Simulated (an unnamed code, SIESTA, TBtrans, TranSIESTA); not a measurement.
## Transport through 3 layers of MgO(001) between Pd(100) leads

A study of how the conductance of 3 layers of MgO(001) between Pd(100) leads changes with the level of theory. The current runs along the third cell vector; the first and last atoms are layers of the leads.

Program: SIESTA 5.4.2, TranSIESTA 5.4.2, TBtrans 5.4.2 and the unnamed code. Level of theory: PBE, numerical atomic orbitals (DZP), PseudoDojo norm-conserving files converted to PSML; other levels are named step by step, in the first sound run; inputs show where later runs differ. Results are calculated unless marked as measured.

In doubt: a PseudoDojo file used here is known to give poor structures and forces, which bears on pressures, cells, forces and phonons.

## 1. Starting point

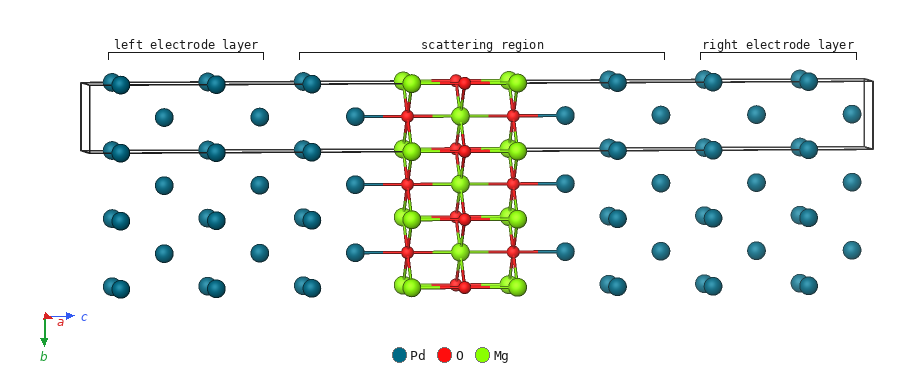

The starting structure, seen from the side, with the c axis across the page (palladium blue, oxygen red, magnesium green). 1×3×1 cells are drawn. Some periodic images of atoms are drawn too.

The cell holds 19 atoms: 13 Pd, 3 O and 3 Mg. Its edges and angles: a = 2.786 Å, b = 2.786 Å, c = 32.300 Å, α = 90.0°, β = 90.0°, γ = 90.0°. Regions: left electrode layer, 4 atoms (4 Pd); scattering region, 11 atoms (5 Pd, 3 O and 3 Mg); right electrode layer, 4 atoms (4 Pd). The structure's axis is c.

Structure file:

```cif
data_structure
_symmetry_space_group_name_H-M 'P 1'
_symmetry_Int_Tables_number 1
_cell_length_a 2.7860
_cell_length_b 2.7860
_cell_length_c 32.3000
_cell_angle_alpha 90.000
_cell_angle_beta 90.000
_cell_angle_gamma 90.000
_cell_volume 250.71
loop_
_atom_site_label
_atom_site_type_symbol
_atom_site_fract_x
_atom_site_fract_y
_atom_site_fract_z
_atom_site_occupancy
Pd1 Pd 0.00000 0.00000 0.03050 1
Pd2 Pd 0.50000 0.50000 0.09149 1
Pd3 Pd 0.00000 0.00000 0.15248 1
Pd4 Pd 0.50000 0.50000 0.21347 1
Pd5 Pd 0.00000 0.00000 0.27446 1
Pd6 Pd 0.50000 0.50000 0.33545 1
O7 O 0.50000 0.50000 0.40201 1
Mg8 Mg 0.00000 0.00000 0.40201 1
O9 O 0.00000 0.00000 0.46950 1
Mg10 Mg 0.50000 0.50000 0.46950 1
O11 O 0.50000 0.50000 0.53700 1
Mg12 Mg 0.00000 0.00000 0.53700 1
Pd13 Pd 0.50000 0.50000 0.60356 1
Pd14 Pd 0.00000 0.00000 0.66455 1
Pd15 Pd 0.50000 0.50000 0.72554 1
Pd16 Pd 0.00000 0.00000 0.78653 1
Pd17 Pd 0.50000 0.50000 0.84752 1
Pd18 Pd 0.00000 0.00000 0.90851 1
Pd19 Pd 0.50000 0.50000 0.96950 1
```

## 2. The electrode

First the electrode alone: a periodic run of one principal layer, saved for the self-energies. Its Fermi level is the reference for all that follows.

ELEC.fdf

```
SystemLabel ELEC
NumberOfAtoms 4
NumberOfSpecies 3
%block ChemicalSpeciesLabel
  1 46 Pd
  2 8 O
  3 12 Mg
%endblock ChemicalSpeciesLabel
LatticeConstant 1.0 Ang
%block LatticeVectors
  2.786001 0.000000 0.000000
  0.000000 2.786001 0.000000
  0.000000 0.000000 7.880000
%endblock LatticeVectors
AtomicCoordinatesFormat Ang
%block AtomicCoordinatesAndAtomicSpecies
  0.000000 0.000000 0.985000 1
  1.393000 1.393000 2.955000 1
  0.000000 0.000000 4.925000 1
  1.393000 1.393000 6.895000 1
%endblock AtomicCoordinatesAndAtomicSpecies
XC.Functional GGA
XC.Authors PBE
PAO.BasisSize DZP
PAO.EnergyShift 0.01 Ry
PAO.SplitNorm 0.15
Mesh.Cutoff 300 Ry
ElectronicTemperature 300 K
Spin non-polarized
MaxSCFIterations 200
SCF.MustConverge true
SCF.DM.Tolerance 0.0001
SCF.H.Tolerance 0.001 eV
SCF.Mixer.Method Pulay
SCF.Mixer.Weight 0.05
SCF.Mixer.History 10
WriteMullikenPop 1
%block kgrid.MonkhorstPack
  10 0 0 0.0
  0 10 0 0.0
  0 0 12 0.0
%endblock kgrid.MonkhorstPack
Diag.ParallelOverK true
TS.HS.Save true
TS.DE.Save true
```

The run is started by

```bash
> OMP_NUM_THREADS=1 mpirun -n 4 siesta ELEC.fdf > dzp.lead.out
```

The program printed:

```text
[set-up: chosen lines alone; mixer, timer, moment and ruler lines and repeats of a warning are left out throughout]
                           *  WELCOME TO SIESTA  *
reinit: Reading from file ELEC.fdf
reinit: System Label: ELEC
Semicore shell(s) with  8 electrons included in the valence for Pd
Semicore shell(s) with  8 electrons included in the valence for Mg
%block PAO.Basis                 # Define Basis set
# WARNING: This information might be incomplete!
Pd                    5                    # Species label, number of l-shells
 n=4   0   1                         # n, l, Nzeta
   2.568
   1.000
 n=5   0   2                         # n, l, Nzeta
   7.504      5.540
   1.000      1.000
 n=4   1   1                         # n, l, Nzeta
   2.914
   1.000
 n=5   1   1                         # n, l, Nzeta
   7.504
   1.000
 n=4   2   2                         # n, l, Nzeta
   4.908      3.224
   1.000      1.000
O                     2                    # Species label, number of l-shells
 n=2   0   2                         # n, l, Nzeta
   3.532      2.299
   1.000      1.000
 n=2   1   2 P   1                   # n, l, Nzeta, Polarization, NzetaPol
   4.300      2.782
   1.000      1.000
Mg                    4                    # Species label, number of l-shells
 n=2   0   1                         # n, l, Nzeta
   2.332
   1.000
 n=3   0   2                         # n, l, Nzeta
   7.124      5.248
   1.000      1.000
 n=2   1   1                         # n, l, Nzeta
   2.593
   1.000
 n=3   1   1                         # n, l, Nzeta
   7.124
   1.000
%endblock PAO.Basis
siesta: System type = bulk
initatomlists: Number of atoms, orbitals, and projectors:      4    76    72
redata: Spin configuration                          = none
redata: Mesh Cutoff                                 =   300.0000 Ry
redata: Max. number of SCF Iter                     =      200
Total number of electrons:    72.000000
siesta: k-grid: Number of k-points = 660
Attempting to read DM from file... Failed...
InitMesh: MESH = 30 x 30 x 90 = 81000
InitMesh: Mesh cutoff (required, used) =   300.000   320.466 Ry
[...]
iscf     Eharris(eV)        E_KS(eV)     FreeEng(eV)     dDmax    Ef(eV) dHmax(eV)
   scf:    1   -14725.057125   -14742.660327   -14742.678806  0.466434 -4.841971  2.662520
   scf:    2   -14743.026665   -14742.847388   -14742.866077  0.018898 -4.928689  2.325930
   scf:    3   -14743.662097   -14743.442503   -14743.462160  0.126323 -5.528713  0.020586
   scf:    4   -14743.442671   -14743.442655   -14743.462387  0.002523 -5.523329  0.028865
   scf:    5   -14743.442400   -14743.442531   -14743.462497  0.002480 -5.542450  0.002023
   scf:    6   -14743.442509   -14743.442523   -14743.462489  0.000555 -5.545752  0.008647
   scf:    7   -14743.442534   -14743.442532   -14743.462497  0.000511 -5.543015  0.001032
   scf:    8   -14743.442532   -14743.442532   -14743.462497  0.000015 -5.543115  0.000765
SCF Convergence by DM+H criterion
max |DM_out - DM_in|         :     0.0000151580
max |H_out - H_in|      (eV) :     0.0007646524
SCF cycle converged after 8 iterations
[...]
siesta: E_KS(eV) =           -14743.4425
[...]
Max    0.003963    constrained
[...]
siesta: Final energy (eV):
siesta:  Band Struct. =   -2363.093347
siesta:       Kinetic =    4937.401869
siesta:       Hartree =    2874.045470
siesta:         Edftu =       0.000000
siesta:       Eso     =       0.000000
siesta:    Ext. field =       0.000000
siesta:         Exch. =   -2170.449591
siesta:         Corr. =    -130.508241
siesta:     Bulk bias =       0.000000
siesta:   Exch.-corr. =   -2300.957832
siesta:  Ion-electron =  -11146.186158
siesta:       Ion-ion =   -9107.745881
siesta:       Ekinion =       0.000000
siesta: D3 dispersion =       0.000000
siesta:         Total =  -14743.442532
siesta:         Fermi =      -5.543115
[...]
WARNING: BASIS_ENTHALPY and BASIS_HARRIS_ENTHALPY files are deprecated. They will be removed in future releases.
[...]
Mulliken Atomic Populations:
Atom #   charge [q] valence [e]  Species
     1    -0.000000   18.000000  Pd
     2     0.000000   18.000000  Pd
     3    -0.000000   18.000000  Pd
     4     0.000000   18.000000  Pd
--------------------
 Total    -0.000000
[...]
Job completed
Job completed
```

The job ended after 11 s (4 MPI ranks of Arm Neoverse V2, shared host; peak memory 0.74 GiB).

This step gave:

```yaml
free_energy: -14743.4625 eV
fermi_energy: -5.543 eV
orbitals: 76
largest_coupling_past_the_next_principal_layer: 0 eV
```

SIESTA lists orbital radii in bohr. The longest on the lead's atoms, 7.50 bohr, is 3.97 Å, so two such orbitals overlap up to 7.94 Å; the nearest atoms of layers two apart are 10.05 Å apart. The projectors of the pseudopotentials let the Hamiltonian reach a little farther than the overlap.

The open system couples each principal layer to its neighbours alone. The stored Hamiltonian has no element past the next layer.

(Continued in part 2 of 5.)

[Logs are printed without paths, hosts, clocks, repeated set-up lines and the standing remarks that a program may print on its own settings, such as how far it seeks lower states.]

[Hosts, paths, dates, database ids (printed as entryN), source tags and the programs' standing remarks are cut or masked in the printed files.]

[The hand estimate by Mott's formula is printed only where it lies within 25 % of the full integral.]
